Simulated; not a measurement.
A series of calculations on TiN3H8SCl

Part 1: Relaxation

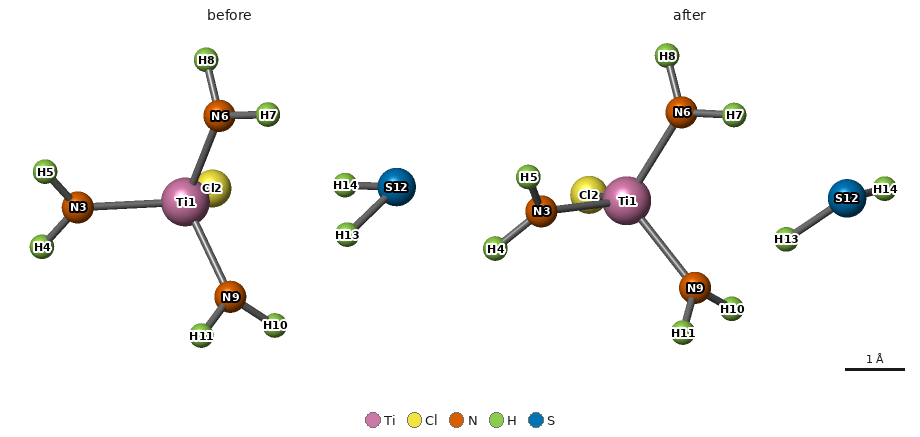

The structure of TiN3H8SCl before (left) and after (right) a relaxation, at one scale.

Style: ball-and-stick. Shown face on.

The run was meant to prepare an end point of a later path (reaction) calculation, from a guessed geometry; whether the relaxed structure still is that end point isn't judged here.

The calculation used an electronic-structure code, RKS PBE/def2-SVP.

Input
```yaml
crystal:
  periodic: [false, false, false]
  atoms:
    - { symbol: Ti, position_ang: [0.082292, -0.027419, 0.012457] }
    - { symbol: Cl, position_ang: [0.286401, -0.136361, 2.3461] }
    - { symbol: "N", position_ang: [1.740595, -0.001893, -0.854441] }
    - { symbol: H, position_ang: [2.463833, -0.710419, -0.651865] }
    - { symbol: H, position_ang: [2.105017, 0.709085, -1.501292] }
    - { symbol: "N", position_ang: [-0.751295, 1.541931, -0.559401] }
    - { symbol: H, position_ang: [-1.715811, 1.618092, -0.906349] }
    - { symbol: H, position_ang: [-0.442726, 2.453576, -0.193069] }
    - { symbol: "N", position_ang: [-0.83647, -1.56747, -0.608445] }
    - { symbol: H, position_ang: [-1.424488, -2.149454, 0.007155] }
    - { symbol: H, position_ang: [-0.539162, -2.117154, -1.425333] }
    - { symbol: S, position_ang: [-3.37334, 0.090081, 1.049648] }
    - { symbol: H, position_ang: [-2.768449, -0.581575, 0.020346] }
    - { symbol: H, position_ang: [-2.226997, 0.006181, 1.825588] }
basis:
  gaussian: { orbitals: def2-SVP }
hamiltonian:
  xc: pbe
relax:
  f_tol: 0.03
  max_steps: 50
```

Run as
```bash
dft run input.yaml --threads 4 --pin off --max-ram 5120MiB --backend cpu --events-out ev --progress --plain --runs-dir out
```

### Describe what moved and what it gained.

H14 moves most after the best rigid fit: 2.04 Å. By element the largest moves are H 2.04 Å, S 1.66 Å, Cl 1.44 Å, N 0.81 Å, Ti 0.49 Å. Among the contacts that change: Ti1–H14 2.936 → 4.479 Å, Ti1–H13 2.904 → 3.136 Å, Ti1–Cl2 2.345 → 2.245 Å, S12–H14 1.387 → 1.362 Å. Among the angles between lasting bonds that change: N6–Ti1–N9 111.5° → 105.6°, Ti1–N6–H8 120.1° → 124.9°, Cl2–Ti1–N9 109.3° → 112.3°. Over 21 accepted moves (23 points after the start) the energy falls by 0.254 eV. Largest force component: 0.76 eV/Å at the start, 0.021 eV/Å at the end. The line search rejected the trial steps at points 3, 16 of the run, counted from 0.

Part 2: Relaxation

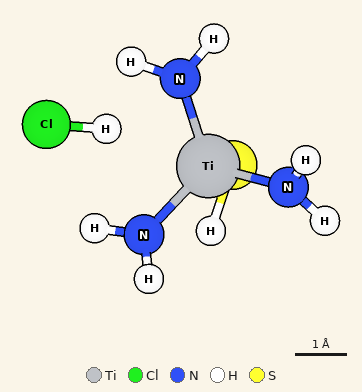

TiN3H8SCl, before the relaxation. The picture is a ball-and-stick view, seen from a free direction.

The run was meant to prepare an end point of a later path (reaction) calculation, from a guessed geometry; whether the relaxed structure still is that end point isn't judged here.

Method: RKS PBE/def2-SVP.

The input:
```yaml
crystal:
  periodic: [false, false, false]
  atoms:
    - { symbol: Ti, position_ang: [-0.602495, 0.259247, -0.365544] }
    - { symbol: Cl, position_ang: [0.316568, -2.058598, 2.198892] }
    - { symbol: "N", position_ang: [1.145602, 0.569632, 0.231475] }
    - { symbol: H, position_ang: [1.801247, -0.121173, 0.611559] }
    - { symbol: H, position_ang: [1.50429, 1.522667, 0.37073] }
    - { symbol: "N", position_ang: [-0.930363, 1.387741, -1.828312] }
    - { symbol: H, position_ang: [-1.857416, 1.718845, -2.118046] }
    - { symbol: H, position_ang: [-0.200054, 1.897509, -2.338936] }
    - { symbol: "N", position_ang: [-0.942812, -1.508442, -0.884374] }
    - { symbol: H, position_ang: [-0.684886, -2.27963, -0.253921] }
    - { symbol: H, position_ang: [-1.3009, -1.868263, -1.774645] }
    - { symbol: S, position_ang: [-2.125277, 0.811909, 1.406915] }
    - { symbol: H, position_ang: [-2.975394, -0.172123, 0.994642] }
    - { symbol: H, position_ang: [-0.54871, -1.032123, 2.310664] }
basis:
  gaussian: { orbitals: def2-SVP }
hamiltonian:
  xc: pbe
relax:
  f_tol: 0.03
  max_steps: 50
```

Launched with:
```bash
dft run input.yaml --threads 4 --pin off --max-ram 5120MiB --backend cpu --events-out ev --progress --plain --runs-dir out
```

Q: Predict the outcome.

A: The largest move after the best rigid fit is that of H8, 0.47 Å. Largest moves by element: H 0.47 Å, S 0.35 Å, Cl 0.23 Å, Ti 0.14 Å, N 0.09 Å. Near-neighbour distances that change, for instance: S12–H14 2.589 → 2.064 Å, Ti1–Cl2 3.577 → 3.676 Å, Ti1–H14 2.972 → 2.897 Å, Cl2–H14 1.347 → 1.374 Å. Bond angles that change, for instance: N3–Ti1–S12 108.6° → 100.1°, N3–Ti1–N6 108.2° → 113.9°, Ti1–N3–H4 127.1° → 122.0°. Among other motions, groups turn about Ti1–N6 by about 30°. After 13 accepted moves (16 points after the start) the energy has fallen by 0.124 eV. The largest force component goes from 0.38 to 0.012 eV/Å. The line search rejected the trial steps at points 2, 5, 15 of the run, counted from 0. The forces were under the threshold at step 11 (counted from 0), but the run went on from there.

The structure at the end:

```xyz
14

Ti   -0.5181    0.2735   -0.4764
Cl    0.1109   -2.0451    2.3064
N     1.1973    0.5455    0.2088
H     1.6888   -0.1769    0.7521
H     1.6578    1.4563    0.3274
N    -0.9705    1.4388   -1.8769
H    -1.8854    1.4319   -2.3448
H    -0.4465    2.2687   -2.1781
N    -0.8626   -1.5061   -0.9214
H    -0.5904   -2.2258   -0.2341
H    -1.3319   -1.9253   -1.7309
S    -1.8356    0.6590    1.5170
H    -2.8858   -0.0953    1.0818
H    -0.7285   -0.9721    2.1302
```

After the run, drawn alike:

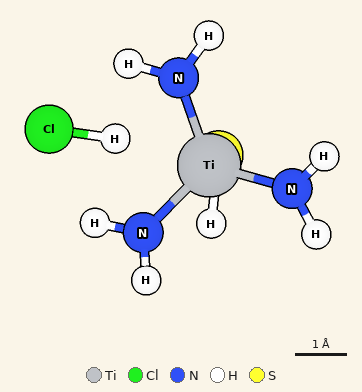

Limits of the set-up: the start holds two separate molecules, 2.6 Å apart at their closest, whose relative position is a soft coordinate and is computed without a dispersion correction.

Part 3: Path

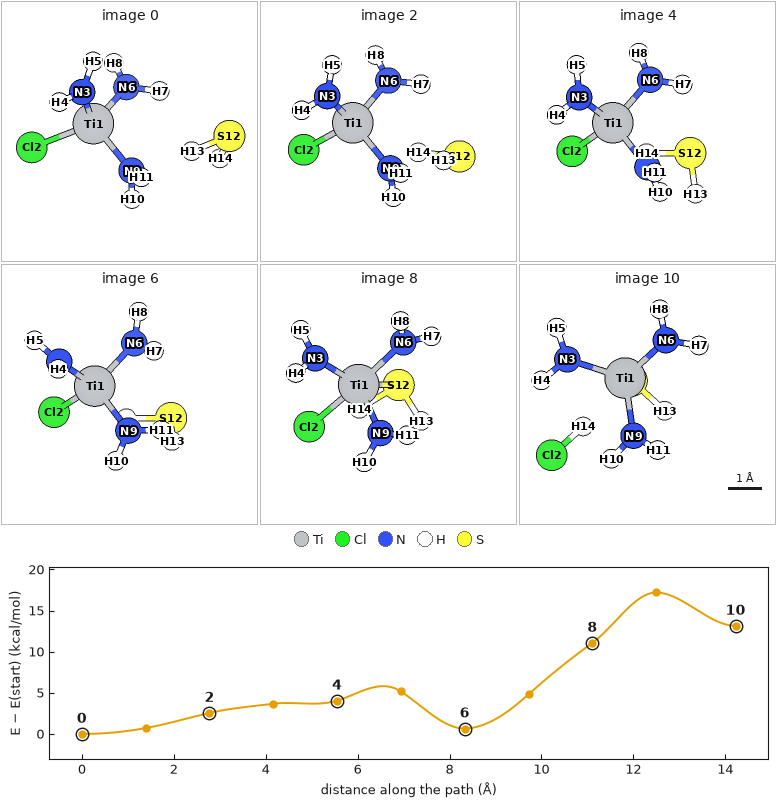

A nudged-elastic-band calculation for TiN3H8SCl. Images are numbered from 0 (start) to 10 (end). The picture is a ball-and-stick view, seen at a tilt.

Method: RKS PBE/def2-SVP. Run with 9 movable images; climbing image; force threshold 0.05 eV/Å; iteration limit 60; starting path through a guess of the saddle point.

Q: Read off the barrier and say what moves.

A: The path has more than one stage, and so few images may leave a stage unresolved. Breaking: S12–H14 (1.36 → 1.72 at the top → 2.06 Å), Ti1–Cl2 (2.24 → 2.85 at the top → 3.68 Å). Forming: Cl2–H14 (5.85 → 1.52 at the top → 1.37 Å), Ti1–S12 (4.27 → 2.56 at the top → 2.42 Å). The energy climbs by 17.2 kcal/mol to image 9 and then falls by 4.1 kcal/mol, so the end point sits at +13.1 kcal/mol. The profile has 2 maxima (images 5, 9) with a dip at image 6 (+0.7 kcal/mol), so the process runs in steps. The band converged in 20 iterations. The largest component of the band force went from 40 to 0.031 eV/Å. The climbing image converged on the top of the path. Its vibrational analysis gives one imaginary mode (144i cm⁻¹), as a transition state must have.

Cost: 15 min on 4 threads of Intel(R) Xeon(R) Processor @ 2.50GHz (Skylake/Cascade Lake) (shared host), peak memory 0.27 GiB.
